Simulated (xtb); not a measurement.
**Run report: C₂H₄ClOSi, energy and gradient calculation**

System: C₂H₄ClOSi, multiplicity 2, SMILES C=C[Si](O)Cl.
Method: GFN1-xTB (xtb 6.7.1).

The geometry was optimised with GFN2-xTB.

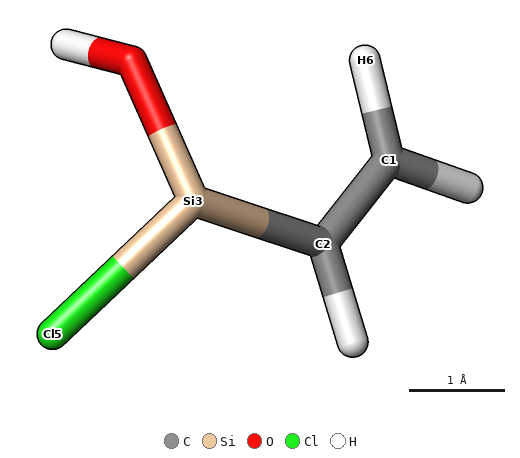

Figure 1. The structure as given in the input (stick view, seen at a tilt; atoms are numbered from 1 in the order of the input).

## The input (input.xyz)
```
9

C     -0.616540    -1.369220    -0.551380
C     -0.266970    -0.707680     0.550770
Si     0.935010     0.717000     0.581540
O      1.176030     1.445190    -0.846120
Cl     0.413740     2.115210     1.981180
H     -0.287590    -1.055530    -1.527700
H     -1.259920    -2.233320    -0.519190
H     -0.600960    -1.082870     1.509960
H      0.595800     2.124730    -1.196170
```

Command:
```bash
xtb input.xyz --grad --gfn 1 --json --uhf 1 > input.out 2> xtb.err
```

## Output
```
* xtb version 6.7.1
   ID    Z sym.   atoms
    1    6 C      1, 2
    2   14 Si     3
    3    8 O      4
    4   17 Cl     5
    5    1 H      6-9

           -------------------------------------------------
          |                Calculation Setup                |
           -------------------------------------------------

          program call               : xtb input.xyz --grad --gfn 1 --json --uhf 1
          coordinate file            : input.xyz
          omp threads                :                     1

           -------------------------------------------------
          |                 G F N 1 - x T B                 |
           -------------------------------------------------

      * Hamiltonian:
        H0-scaling (s, p, d)           1.850000    2.250000    2.000000
        zeta-weighting                 0.000000
      * Dispersion:
        s8                             2.400000
        a1                             0.630000
        a2                             5.000000
        s9                             0.000000
      * Repulsion:
        kExp                           1.500000
        rExp                           1.000000
      * Coulomb:
        alpha                          2.000000
        third order                    atomic
        anisotropic                    false
      * Halogen bond correction:
        rad-scale                      1.300000
        damping                        0.440000

          ...................................................
          :                      SETUP                      :
          :.................................................:
          :  # basis functions                  40          :
          :  # atomic orbitals                  38          :
          :  # shells                           20          :
          :  # electrons                        29          :
          :  # halogen bonds                     1          :
          :  max. iterations                   250          :
          :  Hamiltonian                  GFN1-xTB          :
          :  restarted?                      false          :
          :  GBSA solvation                  false          :
          :  PC potential                    false          :
          :  electronic temp.          300.0000000     K    :
          :  accuracy                    1.0000000          :
          :  -> integral cutoff          0.2500000E+02      :
          :  -> integral neglect         0.1000000E-07      :
          :  -> SCF convergence          0.1000000E-05 Eh   :
          :  -> wf. convergence          0.2000000E-04 e    :
          :  Broyden damping             0.4000000          :
          :  net charge                          0          :
          :  unpaired electrons                  1          :
          ...................................................

 iter      E             dE          RMSdq      gap      omega  full diag
   1    -17.3537219 -0.173537E+02  0.796E+00    1.83       0.0  T
   2    -17.3698621 -0.161402E-01  0.492E+00    1.38       1.0  T
   3    -17.3464289  0.234332E-01  0.136E+00    2.19       1.0  T
   4    -17.3753343 -0.289054E-01  0.234E-01    1.61       1.0  T
   5    -17.3757208 -0.386515E-03  0.575E-02    1.64       1.0  T
   6    -17.3757247 -0.382048E-05  0.161E-02    1.64       2.1  T
   7    -17.3757256 -0.909766E-06  0.838E-03    1.63       4.0  T
   8    -17.3757266 -0.989834E-06  0.122E-03    1.64      27.2  T
   9    -17.3757266  0.313801E-09  0.382E-04    1.64      87.2  T
  10    -17.3757266 -0.812008E-09  0.111E-04    1.64     300.8  T
  11    -17.3757266 -0.359606E-10  0.438E-05    1.64     760.7  T

   *** convergence criteria satisfied after 11 iterations ***

         #    Occupation            Energy/Eh            Energy/eV
      -------------------------------------------------------------
         1        2.0000           -0.9000107             -24.4905
       ...           ...                  ...                  ...
         9        2.0000           -0.5150781             -14.0160
        10        2.0000           -0.4886022             -13.2955
        11        2.0000           -0.4739111             -12.8958
        12        2.0000           -0.4659786             -12.6799
        13        2.0000           -0.4468837             -12.1603
        14        2.0000           -0.4362518             -11.8710
        15        1.0000           -0.3112519              -8.4696 (HOMO)
        16                         -0.2511550              -6.8343 (LUMO)
        17                         -0.1403388              -3.8188
        18                         -0.1294077              -3.5214
        19                         -0.1002456              -2.7278
        20                         -0.0937388              -2.5508
       ...                                ...                  ...
        38                          1.2195437              33.1855
      -------------------------------------------------------------
                  HL-Gap            0.0600969 Eh            1.6353 eV
             Fermi-level           -0.3274777 Eh           -8.9111 eV

 SCC (total)                   0 d,  0 h,  0 min,  0.008 sec
 SCC setup                      ...        0 min,  0.000 sec (  1.000%)
 Dispersion                     ...        0 min,  0.000 sec (  0.405%)
 classical contributions        ...        0 min,  0.000 sec (  0.139%)
 integral evaluation            ...        0 min,  0.002 sec ( 22.155%)
 iterations                     ...        0 min,  0.003 sec ( 37.843%)
 molecular gradient             ...        0 min,  0.003 sec ( 35.966%)
 printout                       ...        0 min,  0.000 sec (  2.322%)

         :::::::::::::::::::::::::::::::::::::::::::::::::::::
         ::                     SUMMARY                     ::
         :::::::::::::::::::::::::::::::::::::::::::::::::::::
         :: total energy             -17.216253395606 Eh    ::
         :: gradient norm              0.031735421278 Eh/a0 ::
         :: HOMO-LUMO gap              1.635320866300 eV    ::
         ::.................................................::
         :: SCC energy               -17.375726561084 Eh    ::
         :: -> electrostatic           0.037000585219 Eh    ::
         :: repulsion energy           0.162980603845 Eh    ::
         :: dispersion energy         -0.003507438367 Eh    ::
         :: halogen bond corr.         0.000000000000 Eh    ::
         :: add. restraining           0.000000000000 Eh    ::
         :: total charge              -0.000000000000 e     ::
         :::::::::::::::::::::::::::::::::::::::::::::::::::::

           -------------------------------------------------
          |                Property Printout                |
           -------------------------------------------------

    * Orbital Energies and Occupations

         #    Occupation            Energy/Eh            Energy/eV
      -------------------------------------------------------------
         1        2.0000           -0.9000107             -24.4905
       ...           ...                  ...                  ...
         3        2.0000           -0.6321489             -17.2016
         4        2.0000           -0.6224510             -16.9378
         5        2.0000           -0.5840745             -15.8935
         6        2.0000           -0.5649402             -15.3728
         7        2.0000           -0.5480642             -14.9136
         8        2.0000           -0.5298817             -14.4188
         9        2.0000           -0.5150781             -14.0160
        10        2.0000           -0.4886022             -13.2955
        11        2.0000           -0.4739111             -12.8958
        12        2.0000           -0.4659786             -12.6799
        13        2.0000           -0.4468837             -12.1603
        14        2.0000           -0.4362518             -11.8710
        15        1.0000           -0.3112519              -8.4696 (HOMO)
        16                         -0.2511550              -6.8343 (LUMO)
        17                         -0.1403388              -3.8188
        18                         -0.1294077              -3.5214
        19                         -0.1002456              -2.7278
        20                         -0.0937388              -2.5508
        21                         -0.0696709              -1.8958
        22                         -0.0669940              -1.8230
        23                         -0.0444133              -1.2085
        24                         -0.0316603              -0.8615
        25                         -0.0312419              -0.8501
        26                          0.0007970               0.0217
       ...                                ...                  ...
        38                          1.2195437              33.1855
      -------------------------------------------------------------
                  HL-Gap            0.0600969 Eh            1.6353 eV
             Fermi-level           -0.3274777 Eh           -8.9111 eV

  Mulliken/CM5 charges         n(s)   n(p)   n(d)
     1     -0.05388 -0.15315   1.047  3.007  0.000
     2     -0.09176 -0.11106   1.076  3.015  0.000
     3      0.35986  0.25935   1.235  1.528  0.877
     4     -0.50938 -0.68159   1.654  4.855  0.000
     5     -0.14170 -0.09761   1.896  5.245  0.001
     6      0.02905  0.08521   0.971  0.000  0.000
     7      0.02208  0.07541   0.978  0.000  0.000
     8      0.02589  0.08488   0.974  0.000  0.000
     9      0.35983  0.53855   0.640  0.000  0.000

Wiberg/Mayer (AO) data.
largest (>0.10) Wiberg bond orders for each atom

 ---------------------------------------------------------------------------
     #   Z sym  total        # sym  WBO       # sym  WBO       # sym  WBO
 ---------------------------------------------------------------------------
     1   6      3.990 --     2      1.846     6      0.977     7      0.976
                             3      0.164
     2   6      3.957 --     1      1.846     3      1.094     8      0.952
     3  14      4.052 --     4      1.363     5      1.328     2      1.094
                             1      0.164
     4   8      2.241 --     3      1.363     9      0.823
     5  17      1.426 --     3      1.328
     6   1      1.008 --     1      0.977
     7   1      1.009 --     1      0.976
     8   1      1.011 --     2      0.952
     9   1      0.883 --     4      0.823
 ---------------------------------------------------------------------------

Topologies differ in total number of bonds
Writing topology from bond orders to xtbtopo.mol

 dipole moment from electron density (au)
     X       Y       Z
  -0.4804   0.0049  -0.5504  total (Debye):    1.857

           -------------------------------------------------
          | TOTAL ENERGY              -17.216253395606 Eh   |
          | GRADIENT NORM               0.031735421278 Eh/α |
          | HOMO-LUMO GAP               1.635320866300 eV   |
           -------------------------------------------------

------------------------------------------------------------------------
------------------------------------------------------------------------
 total:
 *  cpu-time:     0 d,  0 h,  0 min,  0.014 sec
 * ratio c/w:     1.000 speedup
 SCF:
 *  cpu-time:     0 d,  0 h,  0 min,  0.008 sec
 * ratio c/w:     1.000 speedup
```

## Standard error
```
normal termination of xtb
```

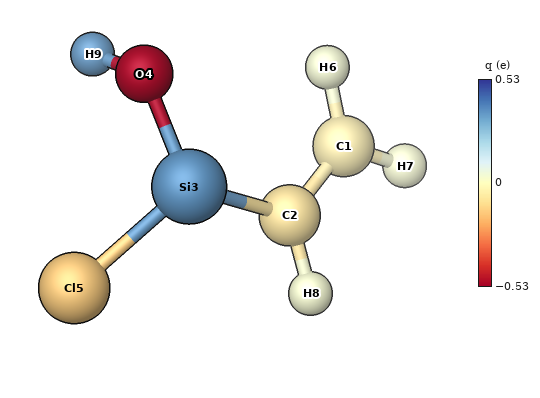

Figure 2. Mulliken charges, as the colour of each atom (ball-and-stick view, seen at a tilt; atoms are numbered from 1 in the order of the input). By element: C −0.09 to −0.05, Si +0.36, O −0.51, Cl −0.14 and H +0.02 to +0.36 e.

## Summary

| quantity | value |
| --- | --- |
| outcome | converged |
| electrons treated | 29 |
| total energy | −17.216253 hartree |
| dispersion energy | −0.003507 hartree |
| basis functions | 40 |
| largest force | 1.045 eV/Å |
| dipole moment | 1.86 D |
| hardware | 1 thread of Arm Neoverse V1, 24 GiB of memory available, shared host |
| peak memory | 0.072 GiB |
